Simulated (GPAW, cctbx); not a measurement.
# KMgF₃: does the functional change the density? PBE, LDA, RPBE and r²SCAN

KMgF₃ (space group Pm3̄m, No. 221), with a = 4.022 Å. The same cell was run with PBE, LDA, RPBE and r²SCAN in GPAW, and the bars show how far three structure factors of the conventional cell lie from those by PBE. The geometry is the one relaxed with PBE. Core electrons are frozen as in free atoms, for r²SCAN as in those by PBE.

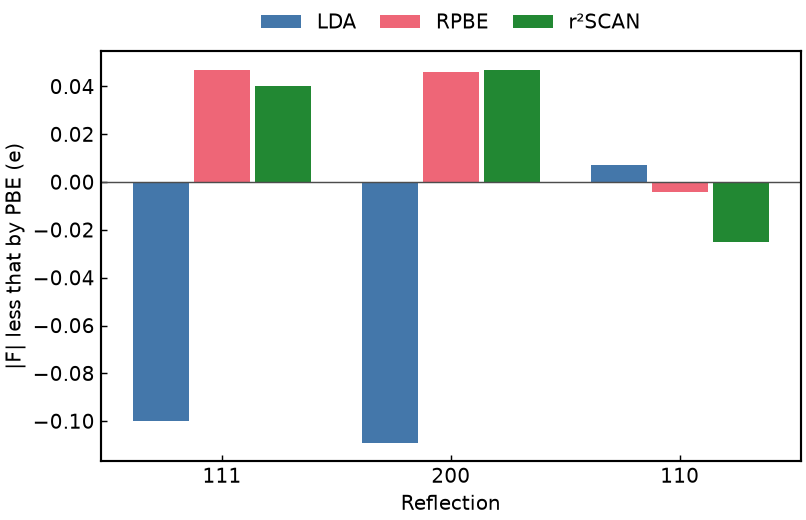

| functional | F(111) (e) | F(200) (e) | F(110) (e) |
| --- | --- | --- | --- |
| PBE | 24.654 | 38.430 | 16.162 |
| LDA | 24.554 | 38.321 | 16.169 |
| RPBE | 24.701 | 38.476 | 16.158 |
| r²SCAN | 24.694 | 38.477 | 16.137 |

The largest difference is −0.109 e, by LDA on 200. For comparison, bonding itself changes |F| of 200 by 0.537 e with PBE, so the choice of functional is a small correction to it.

Unless a measurement is named, the values are calculated.

What the underlying runs cost (KMgF3), on shared hosts:

| program | run | level | atoms | k-mesh | cutoff | hardware | runs | wall time |
| --- | --- | --- | --- | --- | --- | --- | --- | --- |
| GPAW | SCF and density | PBE | 5 | 5×5×5 | 550 eV | 4 MPI ranks of Arm Neoverse N1 | 1 | 13 s |
| cctbx | structure factors | – | – | – | – | 1 thread of Arm Neoverse N1 | 4 | 0.42 to 0.5 s each |
| GPAW | SCF and density | LDA | 5 | 5×5×5 | 550 eV | 4 MPI ranks of Arm Neoverse N1 | 1 | 12 s |
| GPAW | SCF and density | RPBE | 5 | 5×5×5 | 550 eV | 4 MPI ranks of Arm Neoverse N1 | 1 | 13 s |
| GPAW | SCF and density | r2SCAN | 5 | 5×5×5 | 550 eV | 4 MPI ranks of Arm Neoverse N1 | 1 | 64 s |

Each time is that of one step. Some steps read the files of earlier runs, which need not all be listed here.
